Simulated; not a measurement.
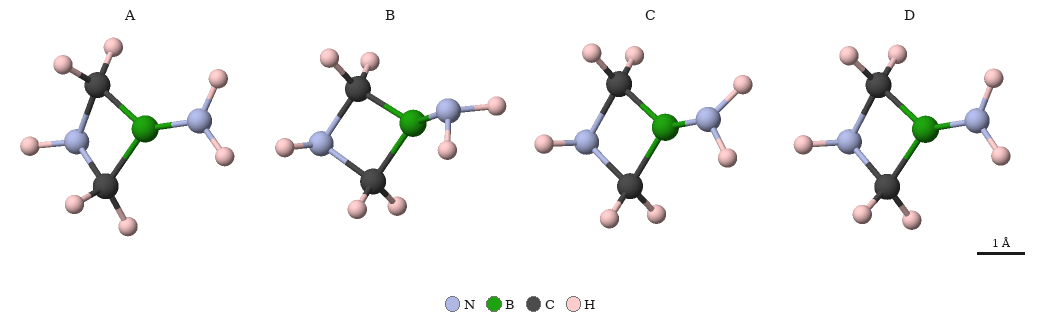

4 geometries from one relaxation of C2H7BN2 (coarse preliminary run), in shuffled order. The picture is a ball-and-stick view, seen at a tilt.

The start comes from a force field.

All numbers below come from RKS PBE-D4/def2-SVP. (force threshold 0.03 eV/Å; at most 200 steps)

Put them in the order of the run, from the start to the converged end.

Answer. B, C, D, A. They are steps 0, 3, 6, 12, at +43.8 kcal/mol, +7.97 kcal/mol, +1.02 kcal/mol relative to the last. An H atom moves most after the best rigid fit: 0.99 Å. By element the largest moves are H 0.99 Å, N 0.44 Å, B 0.29 Å, C 0.28 Å. Near-neighbour distances that change, for instance: B–N 1.459 → 1.392 Å, H–N 1.085 → 1.021 Å, H–N 0.974 → 1.028 Å, C–H 1.166 → 1.121 Å. Bond angles that change, for instance: B–N–H 109.3° → 123.2°, B–N–H 109.7° → 123.2°, B–C–N 98.4° → 85.7°. Among other motions, torsion angles change about C–N by about 30°, C–N by about 30°. Over 12 geometry steps the energy falls by 43.8 kcal/mol. The largest force component goes from 4 to 0.017 eV/Å. Cost: 14 s on 4 threads of Arm Neoverse V1, with other jobs on the host.
